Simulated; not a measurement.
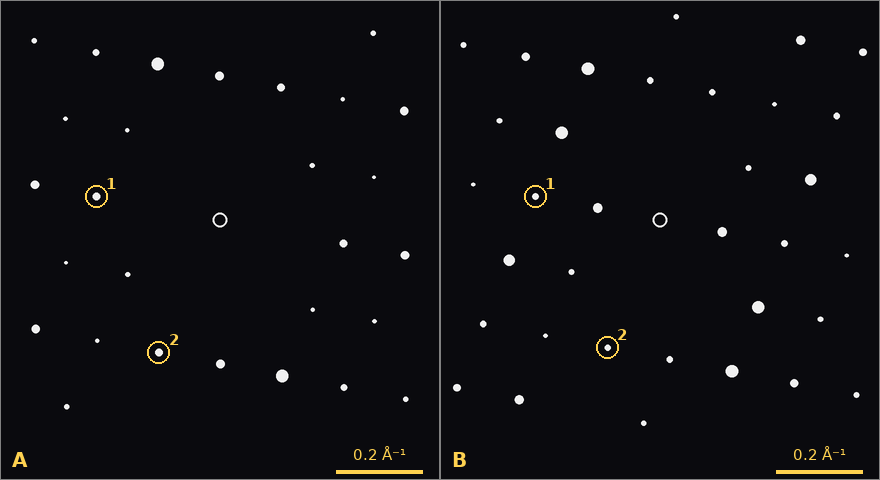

Kinematic electron diffraction patterns (300 kV, B = 0.5 Å², same scale) along [101] of the run's own cell, for the start and the end of one relaxation of SnBi2Sb2 with DFT, PAW plane waves, pbe. k mesh 4×4×4. The start is a generated model structure, and the relaxation ends in the nearest stationary point of its symmetry, not necessarily the ground state. Spot 1 is 0 -2 0 and spot 2 is 2 0 -2 in both.

Start structure:

```yaml
crystal:
  lattice:
    - [0.00000, 0.00000, 6.82419]
    - [7.19274, -3.79487, 3.41210]
    - [7.19274, 3.79487, -3.41210]
  atoms:
    - { symbol: Sb, position: [0.34000, 0.01290, 0.69290] }
    - { symbol: Sb, position: [0.66000, 0.98710, 0.30710] }
    - { symbol: Sb, position: [0.16000, 0.69290, 0.01290] }
    - { symbol: Sb, position: [0.84000, 0.30710, 0.98710] }
    - { symbol: Sn, position: [0.25000, 0.50000, 0.50000] }
    - { symbol: Sn, position: [0.75000, 0.50000, 0.50000] }
    - { symbol: Bi, position: [0.32520, 0.77300, 0.42340] }
    - { symbol: Bi, position: [0.67480, 0.22700, 0.57660] }
    - { symbol: Bi, position: [0.17480, 0.42340, 0.77300] }
    - { symbol: Bi, position: [0.82520, 0.57660, 0.22700] }
```

Which pattern belongs to the start structure, and which to the relaxed one?

Answer. B is the start: its cell gives d(1) = 3.356 Å, d(2) = 3.083 Å and an angle of 78.5°. A is the relaxed structure, with d(1) = 3.387 Å (+0.9 %), d(2) = 2.916 Å (-5.4 %) and 76.0°.

Name reflections whose intensity changes strongly on relaxation.

Answer. 0 1 0 fades out of sight; 1 -2 -1 goes from 71 to 0.13 % of the strongest spot; 1 2 -1 goes from 90 to 0.44 % of the strongest spot; 2 1 -2 goes from 5.6 to 23 % of the strongest spot.

What did the relaxation do to the structure and the energy?

Answer. The volume changed by -10.2 % to 33.47 Å³ an atom; with the mean shift removed, the atoms moved by up to 1.15 Å relative to the cell; the space group stayed Ibam (No. 72); the free energy fell by 1000 meV an atom. Relaxed cell: a = 6.554 Å, b = 8.221 Å, c = 8.221 Å, α = 77.85°, β = 113.49°, γ = 66.51°.

Cost: the run behind this (10 atoms in its input) took 5 min (wall time) on 2 threads (processor not recorded). Launch command: `dft run input.yaml --threads 2 --pin off --max-ram 3584MiB --backend cpu --events-out ev --progress --plain --runs-dir out`. The program was a development build.
